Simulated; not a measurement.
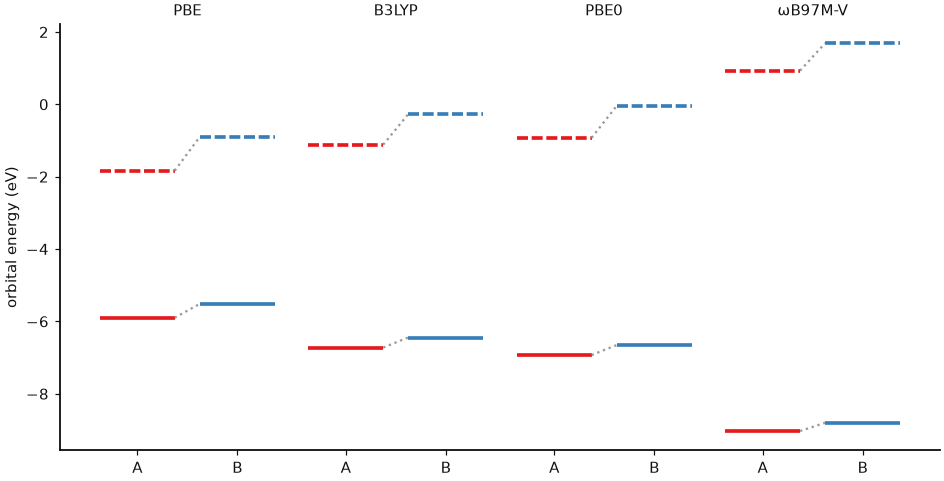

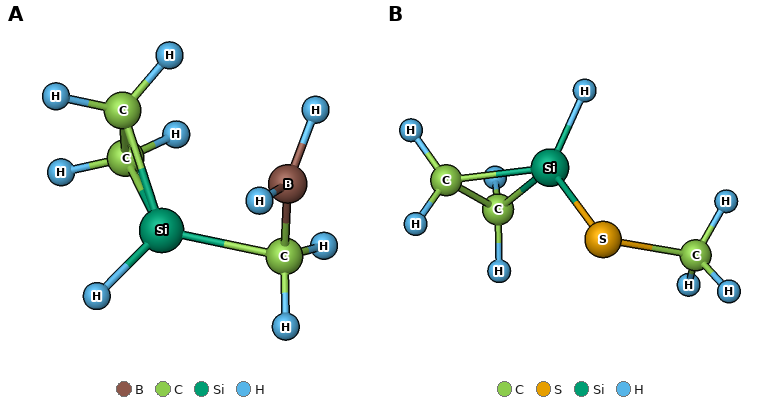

One change: A, C₃H₉BSi (SMILES BC[SiH]1CC1), becomes B, C₃H₈SSi (SMILES CS[SiH]1CC1). CH₄B (bound through C) on Si is replaced by CH₃S (bound through S). HOMO (solid) and LUMO (dashed) computed in def2-TZVPP at PBE0-D4/def2-TZVP geometries, both minima by their frequencies, gas phase. Empty levels above zero depend strongly on the basis.

Q: What does the change do to HOMO and LUMO?

A: PBE: the HOMO rises by 0.38 eV, the LUMO rises by 0.93 eV, and the separation goes from 4.06 to 4.62 eV. B3LYP: the HOMO rises by 0.28 eV, the LUMO rises by 0.84 eV, and the separation goes from 5.61 to 6.17 eV. PBE0: the HOMO rises by 0.27 eV, the LUMO rises by 0.88 eV, and the separation goes from 6.01 to 6.61 eV. ωB97M-V: the HOMO rises by 0.23 eV, the LUMO rises by 0.76 eV, and the separation goes from 9.96 to 10.49 eV.

Q: Do the functionals agree on the effect?

A: They agree on the direction for both levels; the HOMO shift lies between 0.23 and 0.38 eV and the LUMO shift between 0.76 and 0.93 eV, while the separations themselves differ by up to 5.9 eV between functionals.

Caveats: one conformer of each flexible molecule.
